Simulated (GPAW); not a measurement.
# Settings that the conductance of a Sn chain with one bond drawn out by 1.4 Å needs, part 2 of 5

Aim: the cheapest settings that leave the conductance of a Sn chain with one bond drawn out by 1.4 Å unchanged.

GPAW 26.7.0; GPAW LCAO, PAW setups; Landauer transmission from Green's functions with principal layers (ASE), zero bias.

So far, conductance (G₀): step 2 (the reference run) 0.793; step 3 (k-points along the lead 2) 0.727; step 4 (k-points along the lead 4) 0.801; step 5 (k-points along the lead 8) 0.784.

### 6. K-points along the lead: lead_nz = 30

File run.py:

```python
import json
import numpy as np
from ase import Atoms
from ase.transport.calculators import TransportCalculator
from gpaw import GPAW, FermiDirac
from gpaw.lcao.tools import get_lcao_hamiltonian
from scipy.linalg import eigh

# The junction with lead layers at both ends, along the third cell vector
device = Atoms(
    ['Sn', 'Sn', 'Sn', 'Sn', 'Sn', 'Sn', 'Sn', 'Sn', 'Sn', 'Sn'],
    positions=[
        [4.50000, 4.50000, 1.37500],
        [4.50000, 4.50000, 4.12500],
        [4.50000, 4.50000, 6.87500],
        [4.50000, 4.50000, 9.62500],
        [4.50000, 4.50000, 12.37500],
        [4.50000, 4.50000, 16.52500],
        [4.50000, 4.50000, 19.27500],
        [4.50000, 4.50000, 22.02500],
        [4.50000, 4.50000, 24.77500],
        [4.50000, 4.50000, 27.52500]],
    cell=[[9.0, 0.0, 0.0], [0.0, 9.0, 0.0], [0.0, 0.0, 28.9]],
    pbc=True)

# One principal layer of the lead: the first 3 atoms of the device
lead = Atoms(
    ['Sn', 'Sn', 'Sn'],
    positions=[
        [4.50000, 4.50000, 1.37500],
        [4.50000, 4.50000, 4.12500],
        [4.50000, 4.50000, 6.87500]],
    cell=[[9.0, 0.0, 0.0], [0.0, 9.0, 0.0], [0.0, 0.0, 8.25]],
    pbc=True)

settings = dict(mode='lcao', basis='szp(dzp)', xc='LDA', h=0.2,
                occupations=FermiDirac(0.1), maxiter=250,
                mixer=dict(beta=0.1, nmaxold=8, weight=100.0),
                convergence=dict(density=0.0001))
energies = np.arange(-2, 2 + 1e-9, 0.05)
eta = 0.0001
n1, n2 = 1, 1
# k and -k transmit alike, so half of the mesh across the current serves
mesh = [(i, j) for i in range(n1) for j in range(n2) if (i, j) <= (-i % n1, -j % n2)]
weights = np.array([1 if (i, j) == (-i % n1, -j % n2) else 2 for i, j in mesh]) / (n1 * n2)


def ground_state(atoms, size, txt):
    atoms.calc = GPAW(kpts={'size': size, 'gamma': True}, symmetry={'tolerance': 1e-3}, txt=txt, **settings)
    atoms.get_potential_energy()
    return atoms.calc.get_fermi_level()


def blocks(atoms, fermi, points, nz, cells):
    """H - E_F S and S between cell 0 and the cells above it, at each point across the current."""
    kz = np.arange(nz) / nz
    calc = atoms.calc.fixed_density(kpts=[(*k, z) for k in points for z in kz], symmetry='off', txt=None)
    H, S = get_lcao_hamiltonian(calc)
    H = (H - fermi * S).reshape(len(H), len(points), nz, *S.shape[1:])
    S = S.reshape(H.shape[1:])
    phases = [np.exp(-2j * np.pi * kz * R) / nz for R in cells]
    return [(np.einsum('skzij,z->ksij', H, p), np.einsum('kzij,z->kij', S, p)) for p in phases]


def pair(a, b):
    return np.block([[a, b], [b.T.conj(), a]])


def count_channels(h, s, cells, nk=240):
    """Half the number of times that the lead's bands cross each energy, unfolded to its shortest repeat."""
    b = len(h) // cells
    bands = []
    for k in (np.arange(nk + 1) + 0.5) / nk:
        hk, sk = h[:b, :b].copy(), s[:b, :b].copy()
        for R in range(1, cells):
            phase, block = np.exp(2j * np.pi * k * R), slice(R * b, (R + 1) * b)
            hk += h[:b, block] * phase + (h[:b, block] * phase).T.conj()
            sk += s[:b, block] * phase + (s[:b, block] * phase).T.conj()
        bands.append(eigh(hk, sk, eigvals_only=True))
    below = np.array(bands)[:, :, None] < energies
    return (below[1:] != below[:-1]).sum((0, 1)) / 2


fermi_lead = ground_state(lead, (1, 1, 30), 'lead.txt')
fermi_device = ground_state(device, (1, 1, 3), 'device.txt')
T, channels, eigen, tail, misfit, shifts = [], [], [], 0.0, 0.0, []
for first in range(0, len(mesh), 1111):
    points = [(i / n1, j / n2) for i, j in mesh[first:first + 1111]]
    (H0k, S0k), (H1k, S1k), (H2k, _) = blocks(lead, fermi_lead, points, 5, range(3))
    [(Hk, Sk)] = blocks(device, fermi_device, points, 2, [0])
    tail = max(tail, abs(H2k).max())
    for H0, S0, H1, S1, H, S in zip(H0k, S0k, H1k, S1k, Hk, Sk):
        n = len(S0)
        # Shift the lead onto the potential of the device's first layer
        shift = ((H[:, 0, 0] - H0[:, 0, 0]) / S0[0, 0]).real.mean()
        shifts.append(shift)
        misfit = max(misfit, abs(H[:, :n, :n] - H0 - shift * S0).max())
        Tk, Ck, Ek = [], [], []
        for s in range(len(H)):
            t = s % len(H0)  # a lead without moments serves both spins
            h1, s1 = pair(H0[t] + shift * S0, H1[t] + shift * S1), pair(S0, S1)
            leads = dict(h1=h1, s1=s1, energies=energies, eta=eta, eta1=eta, eta2=eta)
            calc = TransportCalculator(h=H[s], s=S, eigenchannels=0, **leads)
            Tk.append(calc.get_transmission())
            Ck.append(count_channels(h1, s1, 6))
        T.append(Tk)
        channels.append(Ck)
        eigen.append(Ek)
T, channels = np.array(T), np.array(channels)
mean, open_channels = np.einsum('kse,k->se', T, weights), np.einsum('kse,k->se', channels, weights)

print(f'basis functions: device {len(S)}, principal layer {n}')
print(f'Fermi level: lead {fermi_lead:.4f} eV, device {fermi_device:.4f} eV; lead shifted by {np.mean(shifts):.4f} eV')
print(f'largest coupling past the next layer {tail:.2e} eV, largest misfit of the first layer {misfit:.3f} eV')
print('  E-E_F (eV)   ' + 'T (one spin)  channels')
for e, t, c in zip(energies, mean.T, open_channels.T):
    print(f'{e:10.3f}  ', *[f'{x:11.4e}' for x in t], *[f'{x:9.4f}' for x in c])

kT = 8.617333e-5 * 200
fine = np.linspace(energies[0], energies[-1], 4001)
both = np.exp(np.interp(fine, energies, np.log(np.maximum(mean.sum(0) * 2 / len(mean), 1e-30))))
fermi = lambda mu: 1 / (1 + np.exp(np.clip((fine - mu) / kT, -200, 200)))
slope = fermi(0) * (1 - fermi(0)) / kT
G = np.trapezoid(both * slope, fine) / 2
seebeck = -np.trapezoid(both * slope * fine, fine) / (2 * G * 200) * 1e6
print(f'conductance at 200 K: {G:.5g} G0 a cell; thermopower {seebeck:.4g} uV/K')
bias = [0.1, 0.2, 0.5, 1.0, 1.5, 2.0]
current = [38.74 * np.trapezoid(both * (fermi(V / 2) - fermi(-V / 2)), fine) for V in bias]
for V, I in zip(bias, current):
    print(f'current from the zero-bias T(E) at {V} V: {I:.5g} uA')
zero = abs(energies).argmin()
json.dump(dict(energies=energies.tolist(), T=mean.tolist(), channels=open_channels.tolist(), G=G, seebeck=seebeck,
               bias=bias, current=current, tail=tail, misfit=misfit, shift=np.mean(shifts), n_device=len(S), n_lead=n,
               fermi=[fermi_lead, fermi_device], energy=device.get_potential_energy(),
               moments=device.get_magnetic_moments().tolist(), mesh=mesh, weights=weights.tolist(),
               T_k=T[:, :, zero].tolist(), eigen=np.array(eigen[0]).tolist()), open('result.json', 'w'))
```

Launch:

```sh
OMP_NUM_THREADS=1 OPENBLAS_NUM_THREADS=2 python run.py
```

What it wrote:

```text
basis functions: device 140, principal layer 42
Fermi level: lead -3.4941 eV, device -3.4520 eV; lead shifted by -0.0012 eV
largest coupling past the next layer 3.66e-07 eV, largest misfit of the first layer 0.080 eV
  E-E_F (eV)   T (one spin)  [channel counts left out]
    -2.000    2.1499e-01
    -1.950    2.2135e-01
    -1.900    2.2736e-01
[...]
1.950    6.7899e-01
     2.000    6.7929e-01
conductance at 200 K: 0.79224 G0 a cell; thermopower -1.061 uV/K
current from the zero-bias T(E) at 0.1 V: 6.1265 uA
current from the zero-bias T(E) at 0.2 V: 12.184 uA
current from the zero-bias T(E) at 0.5 V: 29.405 uA
current from the zero-bias T(E) at 1.0 V: 53.957 uA
current from the zero-bias T(E) at 1.5 V: 74.502 uA
current from the zero-bias T(E) at 2.0 V: 93.08 uA
```

The job ended after 24 s (2 threads of Intel Xeon 6975P-C (Granite Rapids), shared host; peak memory 0.96 GiB).

One spin. The transmission, zone mean by energy, zero at the Fermi level:

| energy (eV) | transmission, zone mean |
| --- | --- |
| -2.0000 | 0.215 |
| -1.7500 | 0.244 |
| -1.5000 | 0.267 |
| -1.2500 | 0.289 |
| -1.0000 | 0.309 |
| -0.7500 | 0.337 |
| -0.5000 | 0.471 |
| -0.2500 | 0.651 |
| 0.0000 | 0.795 |
| 0.0500 | 0.799 |
| 0.2500 | 0.752 |
| 0.5000 | 0.677 |
| 0.7500 | 0.642 |
| 1.0000 | 0.638 |
| 1.2500 | 0.648 |
| 1.5000 | 0.663 |
| 1.7500 | 0.675 |
| 2.0000 | 0.679 |

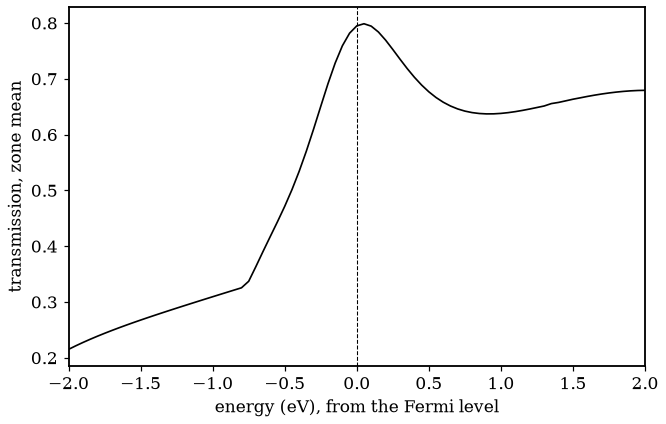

Transmission, zone mean, plotted against energy.

The conductance equals that of the base run to 0.2 %.

### 7. Convergence in the k-points along the lead

The runs and the base run on one axis.

This step: convergence of the conductance (GPAW 26.7.0).

Conductance against k-points along the lead:

| k-points along the lead | conductance (G₀) |
| --- | --- |
| 2.0 | 0.727 |
| 4.0 | 0.801 |
| 8.0 | 0.784 |
| 14.0 | 0.793 |
| 30.0 | 0.792 |

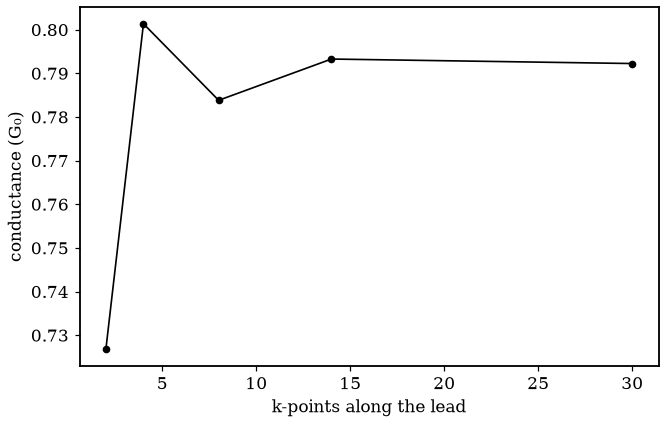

Conductance, plotted against k-points along the lead.

### 8. Varying the lead periods between scatterer and principal layer, 6 atoms: buffer = 0

Lead periods next to the scatterer let its potential die away before the semi-infinite lead is joined.

This step: GPAW LCAO, PAW setups; Landauer transmission from Green's functions with principal layers (ASE), zero bias (GPAW 26.7.0).

System of this step: Sn chain with one bond drawn out by 1.4 Å. The cell holds 6 atoms: 6 Sn. Cell: a = 9.000 Å, b = 9.000 Å, c = 17.900 Å, α = 90.0°, β = 90.0°, γ = 90.0°. Regions: left lead, 3 atoms (3 Sn); right lead, 3 atoms (3 Sn). Vacuum lies along a and b. The structure is stacked along c, and the current runs across the ab planes.

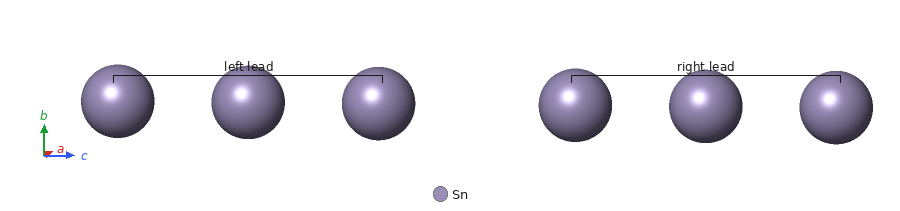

The cell of this step (tin purple).

Edit run.py of step 6 so:

```diff
@@ -10,3 +10,3 @@
 device = Atoms(
-    ['Sn', 'Sn', 'Sn', 'Sn', 'Sn', 'Sn', 'Sn', 'Sn', 'Sn', 'Sn'],
+    ['Sn', 'Sn', 'Sn', 'Sn', 'Sn', 'Sn'],
     positions=[
@@ -15,10 +15,6 @@
         [4.50000, 4.50000, 6.87500],
-        [4.50000, 4.50000, 9.62500],
-        [4.50000, 4.50000, 12.37500],
-        [4.50000, 4.50000, 16.52500],
-        [4.50000, 4.50000, 19.27500],
-        [4.50000, 4.50000, 22.02500],
-        [4.50000, 4.50000, 24.77500],
-        [4.50000, 4.50000, 27.52500]],
-    cell=[[9.0, 0.0, 0.0], [0.0, 9.0, 0.0], [0.0, 0.0, 28.9]],
+        [4.50000, 4.50000, 11.02500],
+        [4.50000, 4.50000, 13.77500],
+        [4.50000, 4.50000, 16.52500]],
+    cell=[[9.0, 0.0, 0.0], [0.0, 9.0, 0.0], [0.0, 0.0, 17.9]],
     pbc=True)
@@ -83,4 +79,4 @@
 
-fermi_lead = ground_state(lead, (1, 1, 30), 'lead.txt')
-fermi_device = ground_state(device, (1, 1, 3), 'device.txt')
+fermi_lead = ground_state(lead, (1, 1, 14), 'lead.txt')
+fermi_device = ground_state(device, (1, 1, 4), 'device.txt')
 T, channels, eigen, tail, misfit, shifts = [], [], [], 0.0, 0.0, []
```

What it wrote:

```text
basis functions: device 84, principal layer 42
Fermi level: lead -3.4937 eV, device -3.4061 eV; lead shifted by -0.0221 eV
largest coupling past the next layer 3.66e-07 eV, largest misfit of the first layer 1.595 eV
  E-E_F (eV)   T (one spin)  [channel counts left out]
    -2.000    1.9963e-01
    -1.950    2.0658e-01
    -1.900    2.1323e-01
    -1.850    2.1963e-01
    -1.800    2.2581e-01
    -1.750    2.3180e-01
    -1.700    2.3760e-01
    -1.650    2.4325e-01
    -1.600    2.4875e-01
    -1.550    2.5411e-01
    -1.500    2.5934e-01
    -1.450    2.6445e-01
    -1.400    2.6945e-01
    -1.350    2.7434e-01
    -1.300    2.7912e-01
    -1.250    2.8381e-01
[...]
1.650    6.6217e-01
     1.700    6.6533e-01
     1.750    6.6842e-01
     1.800    6.7141e-01
     1.850    6.7422e-01
     1.900    6.7683e-01
     1.950    6.7917e-01
     2.000    6.8118e-01
conductance at 200 K: 0.74714 G0 a cell; thermopower 0.1342 uV/K
current from the zero-bias T(E) at 0.1 V: 5.7832 uA
current from the zero-bias T(E) at 0.2 V: 11.532 uA
current from the zero-bias T(E) at 0.5 V: 28.238 uA
current from the zero-bias T(E) at 1.0 V: 52.715 uA
current from the zero-bias T(E) at 1.5 V: 72.939 uA
current from the zero-bias T(E) at 2.0 V: 91.397 uA
```

The job ended after 14 s (2 threads; peak memory 0.67 GiB).

Numbers from this step:

| Item | Value |
| --- | --- |
| conductance | 0.7471 G₀ |
| largest misfit of the first principal layer | 1.595 eV |
| shift that aligns the lead | -0.02206 eV |
| basis functions of the junction | 84 |
| transmission at the Fermi level (one spin) | 0.7484 |

One spin. Table of transmission, zone mean by energy, zero at the Fermi level:

| energy (eV) | transmission, zone mean |
| --- | --- |
| -2.000 | 0.200 |
| -1.800 | 0.226 |
| -1.600 | 0.249 |
| -1.400 | 0.269 |
| -1.200 | 0.288 |
| -1.000 | 0.306 |
| -0.800 | 0.322 |
| -0.600 | 0.401 |
| -0.400 | 0.558 |
| -0.200 | 0.707 |
| 0.000 | 0.748 |
| 0.200 | 0.720 |
| 0.400 | 0.680 |
| 0.600 | 0.652 |
| 0.800 | 0.638 |
| 1.000 | 0.634 |
| 1.200 | 0.638 |
| 1.400 | 0.647 |
| 1.600 | 0.659 |
| 1.800 | 0.671 |
| 2.000 | 0.681 |

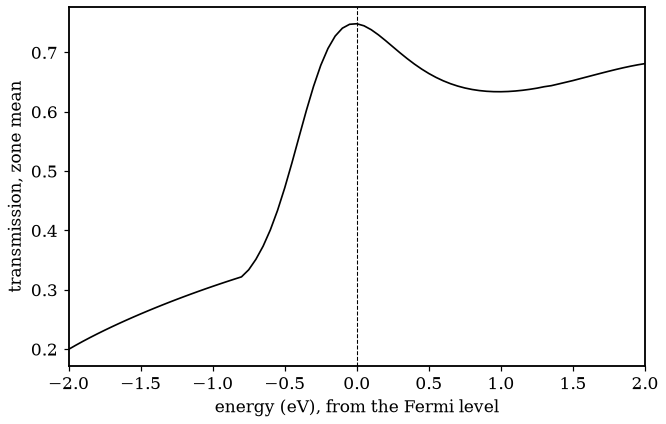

Transmission, zone mean, plotted against energy.

Not self-consistent under bias; the bias window is split evenly. The current through one cell, from the zero-bias transmission by bias:

| bias (V) | current through one cell, from the zero-bias transmission (μA) |
| --- | --- |
| 0.100 | 5.78 |
| 0.200 | 11.5 |
| 0.500 | 28.2 |
| 1.000 | 52.7 |
| 1.500 | 72.9 |
| 2.000 | 91.4 |

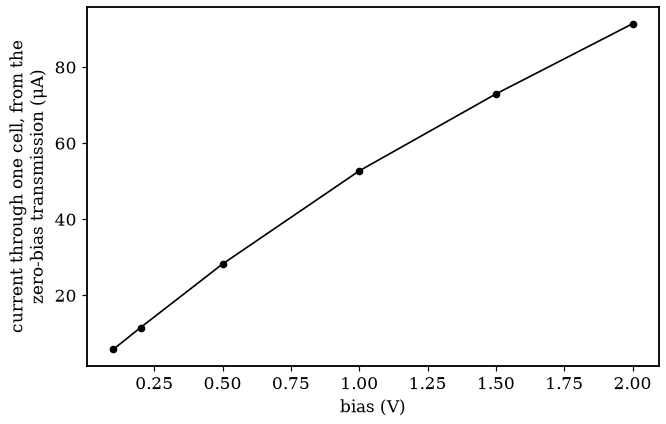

Current through one cell, from the zero-bias transmission against bias.

The conductance, 0.747 G₀, lies 5.8 % below that of the base run. Couplings past the next layer reach 3.7e-7 eV, small enough to drop; the matrix elements of the cell's first layer differ from the bulk lead's by up to 1.6 eV. That layer keeps its own values in the calculation, and only beyond it is the lead taken as perfect.

### 9. Lead periods between scatterer and principal layer, 8 atoms: buffer = 1

System of this step: Sn chain with one bond drawn out by 1.4 Å. The cell holds 8 atoms: 8 Sn. Its edges and angles: a = 9.000 Å, b = 9.000 Å, c = 23.400 Å, α = 90.0°, β = 90.0°, γ = 90.0°. Regions: left lead, 4 atoms (4 Sn); right lead, 4 atoms (4 Sn). Vacuum lies along a and b. The structure is stacked along c, and the current runs across the ab planes.

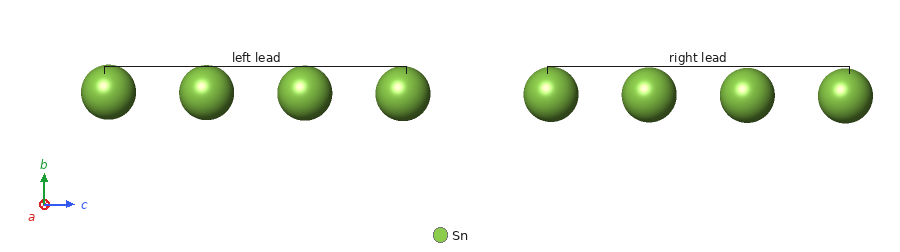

The cell of this step (tin green).

Edit run.py of step 8 so:

```diff
@@ -10,3 +10,3 @@
 device = Atoms(
-    ['Sn', 'Sn', 'Sn', 'Sn', 'Sn', 'Sn'],
+    ['Sn', 'Sn', 'Sn', 'Sn', 'Sn', 'Sn', 'Sn', 'Sn'],
     positions=[
@@ -15,6 +15,8 @@
         [4.50000, 4.50000, 6.87500],
-        [4.50000, 4.50000, 11.02500],
+        [4.50000, 4.50000, 9.62500],
         [4.50000, 4.50000, 13.77500],
-        [4.50000, 4.50000, 16.52500]],
-    cell=[[9.0, 0.0, 0.0], [0.0, 9.0, 0.0], [0.0, 0.0, 17.9]],
+        [4.50000, 4.50000, 16.52500],
+        [4.50000, 4.50000, 19.27500],
+        [4.50000, 4.50000, 22.02500]],
+    cell=[[9.0, 0.0, 0.0], [0.0, 9.0, 0.0], [0.0, 0.0, 23.4]],
     pbc=True)
@@ -80,3 +82,3 @@
 fermi_lead = ground_state(lead, (1, 1, 14), 'lead.txt')
-fermi_device = ground_state(device, (1, 1, 4), 'device.txt')
+fermi_device = ground_state(device, (1, 1, 3), 'device.txt')
 T, channels, eigen, tail, misfit, shifts = [], [], [], 0.0, 0.0, []
```

What it wrote:

```text
basis functions: device 112, principal layer 42
Fermi level: lead -3.4937 eV, device -3.4352 eV; lead shifted by -0.0236 eV
largest coupling past the next layer 3.66e-07 eV, largest misfit of the first layer 0.222 eV
  E-E_F (eV)   T (one spin)  [channel counts left out]
    -2.000    2.1941e-01
    -1.950    2.2507e-01
    -1.900    2.3054e-01
    -1.850    2.3586e-01
    -1.800    2.4108e-01
    -1.750    2.4622e-01
    -1.700    2.5131e-01
    -1.650    2.5636e-01
    -1.600    2.6139e-01
    -1.550    2.6641e-01
    -1.500    2.7142e-01
    -1.450    2.7642e-01
    -1.400    2.8143e-01
    -1.350    2.8643e-01
    -1.300    2.9143e-01
    -1.250    2.9642e-01
[...]
1.650    6.7109e-01
     1.700    6.7376e-01
     1.750    6.7607e-01
     1.800    6.7798e-01
     1.850    6.7944e-01
     1.900    6.8040e-01
     1.950    6.8085e-01
     2.000    6.8074e-01
conductance at 200 K: 0.82027 G0 a cell; thermopower -0.3349 uV/K
current from the zero-bias T(E) at 0.1 V: 6.3447 uA
current from the zero-bias T(E) at 0.2 V: 12.627 uA
current from the zero-bias T(E) at 0.5 V: 30.562 uA
current from the zero-bias T(E) at 1.0 V: 56.074 uA
current from the zero-bias T(E) at 1.5 V: 77.171 uA
current from the zero-bias T(E) at 2.0 V: 96.066 uA
```

It took 16 s on 2 threads; peak memory 0.81 GiB.

Numbers from this step:

- conductance: 0.8203 G₀
- largest misfit of the first principal layer: 0.2224 eV
- shift that aligns the lead: -0.02355 eV
- basis functions of the junction: 112
- transmission at the Fermi level (one spin): 0.8226

One spin. Transmission, zone mean against energy, zero at the Fermi level:

| energy (eV) | transmission, zone mean |
| --- | --- |
| -2.000 | 0.219 |
| -1.800 | 0.241 |
| -1.600 | 0.261 |
| -1.400 | 0.281 |
| -1.200 | 0.301 |
| -1.000 | 0.321 |
| -0.800 | 0.340 |
| -0.600 | 0.436 |
| -0.400 | 0.570 |
| -0.200 | 0.740 |
| 0.000 | 0.823 |
| 0.200 | 0.783 |
| 0.400 | 0.714 |
| 0.600 | 0.666 |
| 0.800 | 0.643 |
| 1.000 | 0.637 |
| 1.200 | 0.643 |
| 1.400 | 0.655 |
| 1.600 | 0.668 |
| 1.800 | 0.678 |
| 2.000 | 0.681 |

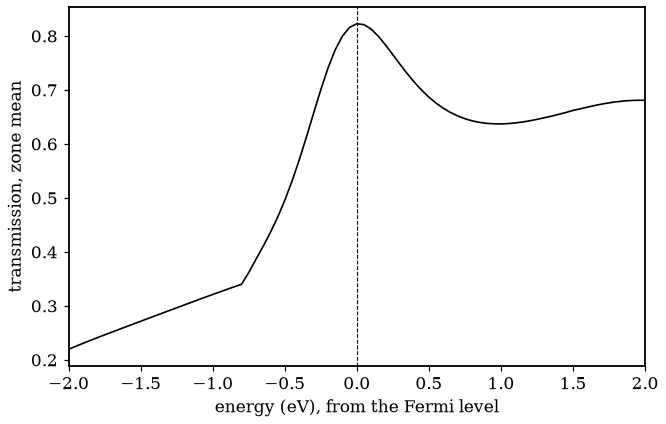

Transmission, zone mean against energy.

Not self-consistent under bias; the bias window is split evenly. Table of current through one cell, from the zero-bias transmission by bias:

| bias (V) | current through one cell, from the zero-bias transmission (μA) |
| --- | --- |
| 0.100 | 6.34 |
| 0.200 | 12.6 |
| 0.500 | 30.6 |
| 1.000 | 56.1 |
| 1.500 | 77.2 |
| 2.000 | 96.1 |

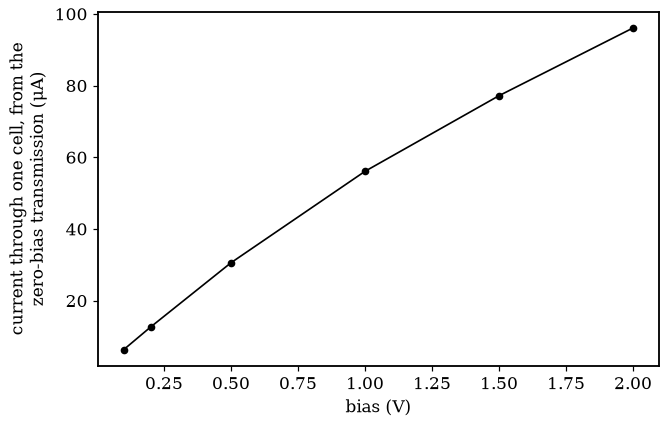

Current through one cell, from the zero-bias transmission against bias.

The conductance, 0.820 G₀, lies 3.4 % above that of the base run. Couplings past the next layer reach 3.7e-7 eV, small enough to drop; the matrix elements of the cell's first layer differ from the bulk lead's by up to 0.22 eV. That layer keeps its own values in the calculation, and only beyond it is the lead taken as perfect.

(Continued in part 3 of 5.)

[Logs are printed without paths, hosts, clocks, repeated set-up lines and the standing remarks that a program may print on its own settings, such as how far it seeks lower states.]

[Hosts, paths, dates, database ids (printed as entryN), source tags and the programs' standing remarks are cut or masked in the printed files.]
